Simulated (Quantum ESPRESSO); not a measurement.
# Carriers in CsH (invented, zincblende type), part 4 of 5

Wanted: the gap, valleys, effective masses and constant-relaxation-time transport of CsH (invented, zincblende type).

Quantum ESPRESSO 7.5; DFT PBE, scalar-relativistic, plane waves, GBRV ultrasoft pseudopotentials.

So far, gap on the ground-state mesh (eV): step 2 (a first look on a coarse mesh) 2.78; step 3 (relaxing cell and atoms, occupations fixed, SCF threshold …) 2.88. The relaxed cell has a = 6.995 Å (conventional setting).

### 6. Bands along a path

Eigenvalues along a path through the zone show the dispersion between the points of the mesh.

A path through the symmetry points, for the eye.

Contents of bands.in:

```
&control
  verbosity = 'high'
   calculation = 'bands'
   prefix = 'x'
   outdir = './tmp'
   pseudo_dir = './pseudo'
/
&system
  nbnd = 13
   ibrav = 0
   nat = 2
   ntyp = 2
   ecutwfc = 40.0
   ecutrho = 240.0
   occupations = 'fixed'
/
&electrons
  diago_full_acc = .true.
  diago_thr_init = 1.0d-9
   conv_thr = 1.0d-12
   mixing_beta = 0.7
   electron_maxstep = 100
/
ATOMIC_SPECIES
 Cs    132.9055  Cs.upf
 H       1.0080  H.upf
CELL_PARAMETERS angstrom
     0.000000000    3.497397160    3.497397160
     3.497397160    0.000000000    3.497397160
     3.497397160    3.497397160    0.000000000
ATOMIC_POSITIONS crystal
 Cs     0.000000000   0.000000000   0.000000000
 H      0.250000000   0.250000000   0.250000000
K_POINTS crystal
 50
   0.000000000  0.000000000  0.000000000 1
  -0.062500000 -0.062500000  0.000000000 1
  -0.125000000 -0.125000000  0.000000000 1
  -0.187500000 -0.187500000  0.000000000 1
  -0.250000000 -0.250000000  0.000000000 1
  -0.312500000 -0.312500000  0.000000000 1
  -0.375000000 -0.375000000  0.000000000 1
  -0.437500000 -0.437500000  0.000000000 1
      [... 42 more points cut here ...]
```

Launch:

```console
> OMP_NUM_THREADS=1 mpirun -n 4 pw.x -nk 4 -in bands.in > bands.out
```

What it wrote:

```text
[banner, memory and clock lines left out]
Program PWSCF v.7.5

     Atomic positions and unit cell read from directory:
     ./tmp/x.save/

     Message from routine setup:
     using ibrav=0 with symmetry is DISCOURAGED, use correct ibrav instead

     G-vector sticks info

     bravais-lattice index     =            0
     lattice parameter (alat)  =       9.3467  a.u.
     unit-cell volume          =     577.3796 (a.u.)^3
     number of atoms/cell      =            2
     number of atomic types    =            2
     number of electrons       =        10.00
     number of Kohn-Sham states=           13
     kinetic-energy cutoff     =      40.0000  Ry
     charge density cutoff     =     240.0000  Ry
     Exchange-correlation=  SLA  PW   PBX  PBC
                           (   1   4   3   4   0   0   0)

     celldm(1)=   9.346711  celldm(2)=   0.000000  celldm(3)=   0.000000
     celldm(4)=   0.000000  celldm(5)=   0.000000  celldm(6)=   0.000000

     crystal axes: (cart. coord. in units of alat)
               a(1) = (   0.000000   0.707107   0.707107 )
               a(2) = (   0.707107   0.000000   0.707107 )
               a(3) = (   0.707107   0.707107   0.000000 )

     reciprocal axes: (cart. coord. in units 2 pi/alat)
               b(1) = ( -0.707107  0.707107  0.707107 )
               b(2) = (  0.707107 -0.707107  0.707107 )
               b(3) = (  0.707107  0.707107 -0.707107 )

     PseudoPot. # 1 for Cs read from file:
     ./pseudo/Cs.upf
     Pseudo is Ultrasoft + core correction, Zval =  9.0
     Using radial grid of  905 points,  6 beta functions with:
                l(1) =   0
                l(2) =   0
                l(3) =   1
                l(4) =   1
                l(5) =   2
                l(6) =   2
     Q(r) pseudized with  6 coefficients,  rinner =    1.500   1.500   1.500
                                                       1.500   1.500

     PseudoPot. # 2 for H  read from file:
     ./pseudo/H.upf
     Pseudo is Ultrasoft, Zval =  1.0
     Using radial grid of  615 points,  2 beta functions with:
                l(1) =   0
                l(2) =   0
     Q(r) pseudized with  8 coefficients,  rinner =    0.700

     atomic species   valence    mass     pseudopotential
     Cs                9.00   132.90550     Cs( 1.00)
     H                 1.00     1.00800     H ( 1.00)

     24 Sym. Ops. (no inversion) found

   Cartesian axes

     site n.     atom                  positions (alat units)
         1        Cs     tau(   1) = (   0.0000000   0.0000000   0.0000000  )
         2        H      tau(   2) = (   0.3535534   0.3535534   0.3535534  )

   Crystallographic axes

     site n.     atom                  positions (cryst. coord.)
         1        Cs     tau(   1) = (  0.0000000  0.0000000  0.0000000  )
         2        H      tau(   2) = (  0.2500000  0.2500000  0.2500000  )

     number of k points=    50
                       cart. coord. in units 2pi/alat
        k(    1) = (   0.0000000   0.0000000   0.0000000), wk =   0.0400000
        k(    2) = (   0.0000000   0.0000000  -0.0883883), wk =   0.0400000
        k(    3) = (   0.0000000   0.0000000  -0.1767767), wk =   0.0400000
        k(    4) = (  -0.0000000   0.0000000  -0.2651650), wk =   0.0400000
        k(    5) = (   0.0000000   0.0000000  -0.3535534), wk =   0.0400000
        k(    6) = (   0.0000000  -0.0000000  -0.4419417), wk =   0.0400000
        [...]

                       cryst. coord.
        k(    1) = (   0.0000000   0.0000000   0.0000000), wk =   0.0400000
        k(    2) = (  -0.0625000  -0.0625000   0.0000000), wk =   0.0400000
        k(    3) = (  -0.1250000  -0.1250000   0.0000000), wk =   0.0400000
        k(    4) = (  -0.1875000  -0.1875000   0.0000000), wk =   0.0400000
        k(    5) = (  -0.2500000  -0.2500000   0.0000000), wk =   0.0400000
        k(    6) = (  -0.3125000  -0.3125000   0.0000000), wk =   0.0400000
        [...]

     Dense  grid:    36085 G-vectors     FFT dimensions: (  48,  48,  48)

     Smooth grid:    19795 G-vectors     FFT dimensions: (  40,  40,  40)

     Dynamical RAM for                 wfc:       0.49 MB

     Dynamical RAM for     wfc (w. buffer):       0.49 MB

     Dynamical RAM for           str. fact:       1.10 MB

     Dynamical RAM for           local pot:       0.00 MB

     Dynamical RAM for          nlocal pot:       0.75 MB

     Dynamical RAM for                qrad:       2.49 MB

     Dynamical RAM for          rho,v,vnew:       4.18 MB

     Dynamical RAM for           G-vectors:       2.22 MB

     Dynamical RAM for          h,s,v(r/c):       0.03 MB

     Dynamical RAM for          <psi|beta>:       0.00 MB

     Dynamical RAM for                 psi:       0.98 MB

     Dynamical RAM for                hpsi:       0.98 MB

     Dynamical RAM for                spsi:       0.98 MB

     Dynamical RAM for      wfcinit/wfcrot:       0.98 MB

     Dynamical RAM for           addusdens:      26.15 MB

     The potential is recalculated from file :
     ./tmp/x.save/charge-density

     Starting wfcs are   14 randomized atomic wfcs

     Band Structure Calculation
     Davidson diagonalization with overlap

     Computing kpt #:     1  of    13 on this pool

     Computing kpt #:     2  of    13 on this pool

     Computing kpt #:     3  of    13 on this pool

     Computing kpt #:     4  of    13 on this pool

     Computing kpt #:     5  of    13 on this pool

     Computing kpt #:     6  of    13 on this pool

     Computing kpt #:     7  of    13 on this pool

     Computing kpt #:     8  of    13 on this pool

     Computing kpt #:     9  of    13 on this pool

     Computing kpt #:    10  of    13 on this pool

     Computing kpt #:    11  of    13 on this pool

     Computing kpt #:    12  of    13 on this pool

     Computing kpt #:    13  of    13 on this pool

     ethr =  1.00E-09,  avg # of iterations = 53.3

     End of band structure calculation

          k = 0.0000 0.0000 0.0000 (  2445 PWs)   bands (ev):

   -19.7003  -6.3744  -6.3744  -6.3744   0.3698   5.5807   6.5067   6.5067
     6.5067   8.0580   8.0580  11.0972  11.0972

          k = 0.0000 0.0000-0.0884 (  2465 PWs)   bands (ev):

   -19.6990  -6.3911  -6.3794  -6.3794   0.4186   5.3594   6.5475   6.5475
     6.7982   7.8846   8.0886  11.0034  11.1700

          k = 0.0000 0.0000-0.1768 (  2481 PWs)   bands (ev):

   -19.6954  -6.4375  -6.3935  -6.3935   0.5549   5.0064   6.6702   6.6702
     7.2544   7.5626   8.1787  11.0230  11.3780

          k =-0.0000 0.0000-0.2652 (  2489 PWs)   bands (ev):

   -19.6899  -6.5041  -6.4144  -6.4144   0.7507   4.7106   6.8577   6.8757
     6.8757   8.0935   8.3231  11.2711  11.6696

     [... levels at further points cut ...]
          k = 0.0000 0.0000-0.7071 (  2466 PWs)   bands (ev):

   -19.6666  -6.7556  -6.5021  -6.5021   1.3902   4.3019   5.7610   8.9433
     8.9433   9.1541   9.4325   9.4325   9.8859

     XML data file, pseudopotentials, collected wavefunctions
```

Elapsed: 10 s, on 4 MPI ranks of Arm Neoverse V1, shared host; peak memory 0.08 GiB; 42 s of CPU time.

The electronic bands at the labelled points (eV, zero at the Fermi or highest occupied level of the dense run; v1 is the highest filled band, c1 the lowest empty one):

```tsv
point	v1	c1	c2	c3	c4
Γ	-1.06	4.15	5.08	5.08	5.08
X	-0.04	2.87	4.33	7.51	7.51
U	-0.03	3.36	4.21	6.19	6.43
jump to K	-0.03	3.36	4.21	6.19	6.43
Γ	-1.06	4.15	5.08	5.08	5.08
L	-0.29	3.63	5.02	5.02	6.29
W	0.00	3.54	4.26	5.13	7.77
X	-0.04	2.87	4.33	7.51	7.51
```

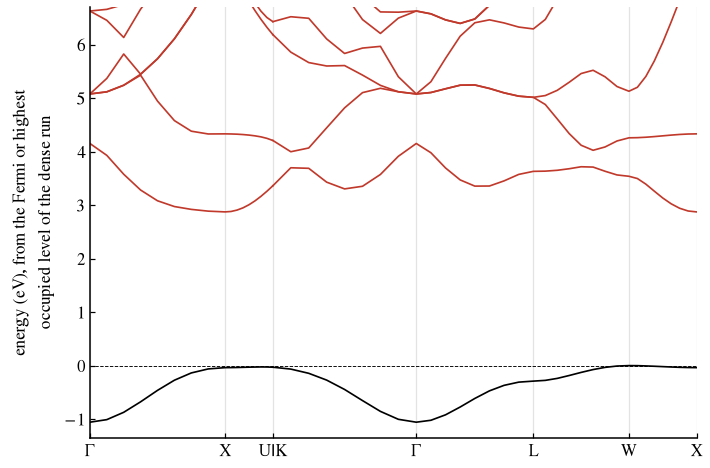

Electronic bands along the path; lines of filled and empty bands in two colours.

The path shows an indirect gap of 2.87 eV (valence top at W, conduction bottom at X). The least direct gap is 2.91 eV.

### 7. Effective masses

The curvature is taken from levels at small steps around each extremum, in 13 directions and at two step lengths.

bands.in, as its differences from that of step 6:

```diff
@@ -34,11 +34,11 @@
 K_POINTS crystal
- 50
-   0.000000000  0.000000000  0.000000000 1
-  -0.062500000 -0.062500000  0.000000000 1
-  -0.125000000 -0.125000000  0.000000000 1
-  -0.187500000 -0.187500000  0.000000000 1
-  -0.250000000 -0.250000000  0.000000000 1
-  -0.312500000 -0.312500000  0.000000000 1
-  -0.375000000 -0.375000000  0.000000000 1
-  -0.437500000 -0.437500000  0.000000000 1
-      [... 42 more points cut here ...]
+ 106
+   0.000000000 -0.500000000 -0.500000000 1
+   0.000000000 -0.477734878 -0.477734878 1
+   0.022265122 -0.500000000 -0.477734878 1
+   0.022265122 -0.477734878 -0.500000000 1
+   0.015743819 -0.484256181 -0.468512363 1
+  -0.015743819 -0.484256181 -0.500000000 1
+   0.015743819 -0.468512363 -0.484256181 1
+  -0.015743819 -0.500000000 -0.484256181 1
+      [... 98 more points cut here ...]
```

What it wrote:

```text
[banner, memory and clock lines left out]
Program PWSCF v.7.5

     Atomic positions and unit cell read from directory:
     ./tmp/x.save/

     Message from routine setup:
     using ibrav=0 with symmetry is DISCOURAGED, use correct ibrav instead

     G-vector sticks info

     bravais-lattice index     =            0
     lattice parameter (alat)  =       9.3467  a.u.
     unit-cell volume          =     577.3796 (a.u.)^3
     number of atoms/cell      =            2
     number of atomic types    =            2
     number of electrons       =        10.00
     number of Kohn-Sham states=           13
     kinetic-energy cutoff     =      40.0000  Ry
     charge density cutoff     =     240.0000  Ry
     Exchange-correlation=  SLA  PW   PBX  PBC
                           (   1   4   3   4   0   0   0)

     celldm(1)=   9.346711  celldm(2)=   0.000000  celldm(3)=   0.000000
     celldm(4)=   0.000000  celldm(5)=   0.000000  celldm(6)=   0.000000

     crystal axes: (cart. coord. in units of alat)
               a(1) = (   0.000000   0.707107   0.707107 )
               a(2) = (   0.707107   0.000000   0.707107 )
               a(3) = (   0.707107   0.707107   0.000000 )

     reciprocal axes: (cart. coord. in units 2 pi/alat)
               b(1) = ( -0.707107  0.707107  0.707107 )
               b(2) = (  0.707107 -0.707107  0.707107 )
               b(3) = (  0.707107  0.707107 -0.707107 )

     PseudoPot. # 1 for Cs read from file:
     ./pseudo/Cs.upf
     Pseudo is Ultrasoft + core correction, Zval =  9.0
     Using radial grid of  905 points,  6 beta functions with:
                l(1) =   0
                l(2) =   0
                l(3) =   1
                l(4) =   1
                l(5) =   2
                l(6) =   2
     Q(r) pseudized with  6 coefficients,  rinner =    1.500   1.500   1.500
                                                       1.500   1.500

     PseudoPot. # 2 for H  read from file:
     ./pseudo/H.upf
     Pseudo is Ultrasoft, Zval =  1.0
     Using radial grid of  615 points,  2 beta functions with:
                l(1) =   0
                l(2) =   0
     Q(r) pseudized with  8 coefficients,  rinner =    0.700

     atomic species   valence    mass     pseudopotential
     Cs                9.00   132.90550     Cs( 1.00)
     H                 1.00     1.00800     H ( 1.00)

     24 Sym. Ops. (no inversion) found

   Cartesian axes

     site n.     atom                  positions (alat units)
         1        Cs     tau(   1) = (   0.0000000   0.0000000   0.0000000  )
         2        H      tau(   2) = (   0.3535534   0.3535534   0.3535534  )

   Crystallographic axes

     site n.     atom                  positions (cryst. coord.)
         1        Cs     tau(   1) = (  0.0000000  0.0000000  0.0000000  )
         2        H      tau(   2) = (  0.2500000  0.2500000  0.2500000  )

     number of k points=   106
                       cart. coord. in units 2pi/alat
        k(    1) = (  -0.7071068   0.0000000   0.0000000), wk =   0.0188679
        k(    2) = (  -0.6756191   0.0000000  -0.0000000), wk =   0.0188679
        k(    3) = (  -0.7071068   0.0314876  -0.0000000), wk =   0.0188679
        k(    4) = (  -0.7071068   0.0000000   0.0314876), wk =   0.0188679
        k(    5) = (  -0.6848417   0.0222651   0.0000000), wk =   0.0188679
        k(    6) = (  -0.6848417  -0.0222651   0.0000000), wk =   0.0188679
        [...]

                       cryst. coord.
        k(    1) = (   0.0000000  -0.5000000  -0.5000000), wk =   0.0188679
        k(    2) = (  -0.0000000  -0.4777349  -0.4777349), wk =   0.0188679
        k(    3) = (   0.0222651  -0.5000000  -0.4777349), wk =   0.0188679
        k(    4) = (   0.0222651  -0.4777349  -0.5000000), wk =   0.0188679
        k(    5) = (   0.0157438  -0.4842562  -0.4685124), wk =   0.0188679
        k(    6) = (  -0.0157438  -0.4842562  -0.5000000), wk =   0.0188679
        [...]

     Dense  grid:    36085 G-vectors     FFT dimensions: (  48,  48,  48)

     Smooth grid:    19795 G-vectors     FFT dimensions: (  40,  40,  40)

     Dynamical RAM for                 wfc:       0.49 MB

     Dynamical RAM for     wfc (w. buffer):       0.49 MB

     Dynamical RAM for           str. fact:       1.10 MB

     Dynamical RAM for           local pot:       0.00 MB

     Dynamical RAM for          nlocal pot:       0.75 MB

     Dynamical RAM for                qrad:       2.49 MB

     Dynamical RAM for          rho,v,vnew:       4.18 MB

     Dynamical RAM for           G-vectors:       2.22 MB

     Dynamical RAM for          h,s,v(r/c):       0.03 MB

     Dynamical RAM for          <psi|beta>:       0.00 MB

     Dynamical RAM for                 psi:       0.98 MB

     Dynamical RAM for                hpsi:       0.98 MB

     Dynamical RAM for                spsi:       0.98 MB

     Dynamical RAM for      wfcinit/wfcrot:       0.98 MB

     Dynamical RAM for           addusdens:      26.15 MB

     The potential is recalculated from file :
     ./tmp/x.save/charge-density

     Starting wfcs are   14 randomized atomic wfcs

     Band Structure Calculation
     Davidson diagonalization with overlap

     Computing kpt #:     1  of    27 on this pool

     Computing kpt #:     2  of    27 on this pool

     Computing kpt #:     3  of    27 on this pool

     Computing kpt #:     4  of    27 on this pool

     Computing kpt #:     5  of    27 on this pool

     Computing kpt #:     6  of    27 on this pool

     Computing kpt #:     7  of    27 on this pool

     Computing kpt #:     8  of    27 on this pool

     Computing kpt #:     9  of    27 on this pool

     Computing kpt #:    10  of    27 on this pool

     Computing kpt #:    11  of    27 on this pool

     Computing kpt #:    12  of    27 on this pool

     Computing kpt #:    13  of    27 on this pool

     Computing kpt #:    14  of    27 on this pool

     Computing kpt #:    15  of    27 on this pool

     Computing kpt #:    16  of    27 on this pool

[...]
Computing kpt #:    20  of    27 on this pool

     Computing kpt #:    21  of    27 on this pool

     Computing kpt #:    22  of    27 on this pool

     Computing kpt #:    23  of    27 on this pool

     Computing kpt #:    24  of    27 on this pool

     Computing kpt #:    25  of    27 on this pool

     Computing kpt #:    26  of    27 on this pool

     Computing kpt #:    27  of    27 on this pool

     ethr =  1.00E-09,  avg # of iterations = 53.5

     End of band structure calculation

          k =-0.7071 0.0000 0.0000 (  2466 PWs)   bands (ev):

   -19.6666  -6.7556  -6.5021  -6.5021   1.3902   4.3019   5.7610   8.9433
     8.9433   9.1541   9.4325   9.4325   9.8859

          k =-0.6756 0.0000-0.0000 (  2466 PWs)   bands (ev):

   -19.6668  -6.7540  -6.5015  -6.5015   1.3872   4.3038   5.7600   8.8523
     8.8523   9.1461   9.5328   9.5328   9.9009

          k =-0.7071 0.0315-0.0000 (  2460 PWs)   bands (ev):

   -19.6666  -6.7545  -6.5034  -6.5022   1.3909   4.3107   5.7595   8.7716
     8.9474   9.2504   9.4318   9.4378   9.9609

          k =-0.7071 0.0000 0.0315 (  2460 PWs)   bands (ev):

   -19.6666  -6.7545  -6.5034  -6.5022   1.3909   4.3107   5.7595   8.7716
     8.9474   9.2504   9.4318   9.4378   9.9609

     [... levels at further points cut ...]
          k =-0.6707 0.3172-0.0364 (  2471 PWs)   bands (ev):

   -19.6668  -6.6660  -6.5989  -6.5025   1.4215   4.9555   5.6519   6.6661
     8.8855   9.3049   9.4584   9.8409  11.1624

     XML data file, pseudopotentials, collected wavefunctions
```

The job ended after 23 s (4 MPI ranks; peak memory 0.08 GiB; 92 s of CPU time).

Numbers from this step:

* gap: 2.874 eV
* least direct gap at the extrema: 2.912 eV

Principal masses from central differences at 0.008 and 0.03 1/Å; none where several bands meet, where no mass tensor could be fitted or where the gap at the point is too small for a parabola; 0.04 and 0.08 1/Å away from Γ, extrapolated to zero step, since the plane-wave count jumps with k. Band extrema:

```tsv
band	point	k1	k2	k3	valleys in the zone	degeneracy	E - E_VBM (eV)	direct gap there (eV)	m1 (m_e)	m2 (m_e)	m3 (m_e)	DOS mass of one valley (m_e)	conductivity mass (m_e)	non-parabolicity (1/eV)
conduction	X	0	-0.5	0.5	3	1	2.874	2.912	0.694	0.694	3.14	1.15	0.937	-
valence	W	0.25	-0.5	-0.25	6	1	0	3.54	2.88	2.88	8.14	4.07	3.67	-
```

Cartesian directions of the cell. Directional masses, by row:

```tsv
band	point	branch from the edge	offset from the edge (eV)	m along 100 (m_e)	m along 010 (m_e)	m along 001 (m_e)	m along 110 (m_e)	m along 101 (m_e)	m along 011 (m_e)	m along 111 (m_e)
conduction	X	1	0	3.14	0.694	0.694	1.14	1.14	0.694	0.937
valence	W	1	0	2.88	8.14	2.88	4.26	2.88	4.26	3.67
```

Band alignment, in eV, zero at the valence-band maximum:

```tsv
	energy (eV)
conduction X	2.87
valence W	0.00
```

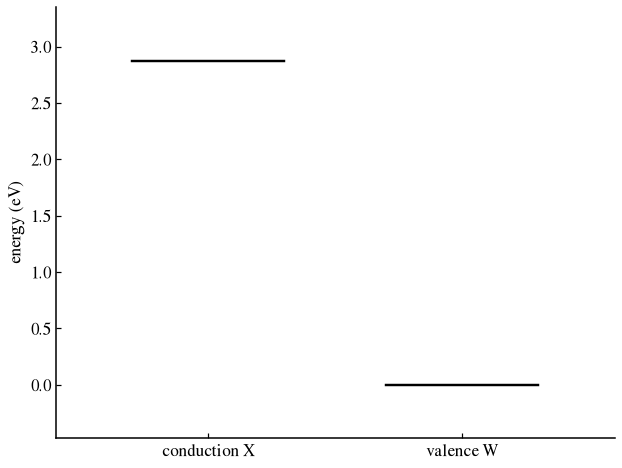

Band alignment.

The refined gap is 2.874 eV, 10 meV under the value on the ground-state mesh, which misses an extremum. Spin–orbit coupling is left out, and with these heavy atoms it can move the edges and change the masses.

[end of part 4 of 5]

[Launcher and loader lines and one remark on files are left out of these logs.]

[Logs are printed without paths, hosts, clocks, repeated set-up lines and the standing remarks that a program may print on its own settings, such as how far it seeks lower states.]

[Hosts, paths, dates, database ids (printed as entryN), source tags and the programs' standing remarks are cut or masked in the printed files.]
